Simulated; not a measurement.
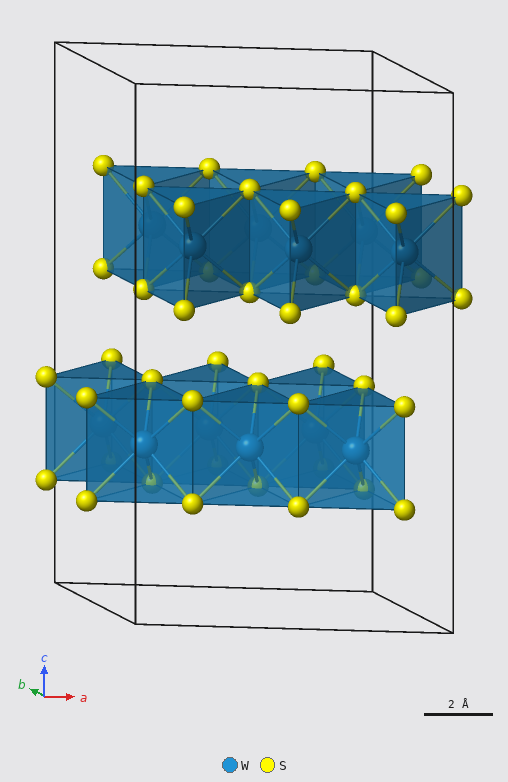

**Figure 1.** The input geometry (polyhedral view of the 3 × 2 repeat of the cell, with the vacuum cut short, seen slightly off an axis; polyhedra are completed across the faces of the cell).

# Single-point calculation of WS2

The run: single-point calculation of WS2 (slab, 6 atoms in the cell). Method and program: DFT, PBEsol, plane waves, PAW.

The geometry comes from this level: r2scan-rvv10.

Input
```yaml
crystal:
  lattice:
    - [3.1697116889, 0.0, 0.0]
    - [-1.5848558445, 2.7450508453, 0.0]
    - [0.0, 0.0, 43.9001414432]
  atoms:
    - { symbol: W, position: [0.3333333333, 0.6666666667, 0.2476057244] }
    - { symbol: S, position: [0.6666666667, 0.3333333333, 0.2832082098] }
    - { symbol: S, position: [0.6666666667, 0.3333333333, 0.2120167667] }
    - { symbol: W, position: [0.6666666667, 0.3333333333, 0.3902054325] }
    - { symbol: S, position: [0.3333333333, 0.6666666667, 0.4257943902] }
    - { symbol: S, position: [0.3333333333, 0.6666666667, 0.354602947] }
  periodic: [true, true, false]
kpoints:
  mp_grid: { grid: [6, 6, 1] }
hamiltonian:
  xc: pbesol
scf:
  occupations: { method: fixed }
output:
  optics:
    e_range: [2, 20]
    de: 0.05
    sigma: -0.1
    scissors: 1.5
    scheme: fermi_dirac
    bands: scf
```

Machine: 4 threads of Arm Neoverse V1, 24 GiB of memory available, shared host.

Run as:
```bash
dft run input.yaml --threads 4 --pin off --max-ram 5529MiB --backend cpu --events-out ev --progress --plain --runs-dir out
```

The program's output
```
Error: invalid value for `output.optics.sigma`: must be finite and > 0; got -0.1 eV
```

What the run reported

| quantity | value |
| --- | --- |
| outcome | refused by the program |

What went wrong

Some settings of this run were drawn to be unusual or wrong. The program refused the input: “invalid value for `output.optics.sigma`: must be finite and > 0; got -0.1 eV”

Timing: the run behind this (6 atoms in its input) lasted 0.14 s of wall time on 4 threads of Arm Neoverse V1. The machine was shared, and the program was a development build.
